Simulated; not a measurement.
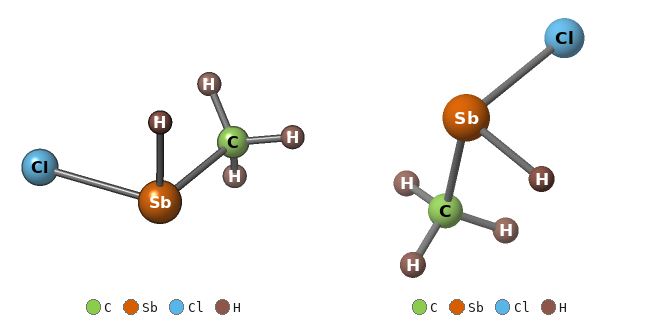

Both panels show the same species.

Computed geometry: PBE-D4/def2-SVP optimisation. No frequency run is at hand to confirm it as a minimum.

What does the picture show?

Formula CH4ClSb. SMILES: `[CH3][SbH][Cl]`. The point group is C1. Coordination: 1 C tetrahedral; 1 Sb trigonal pyramidal.

Run time: the calculation behind this (7 atoms in its input) took 7 s (wall time) on 2 threads (processor not recorded). The program was a development build.
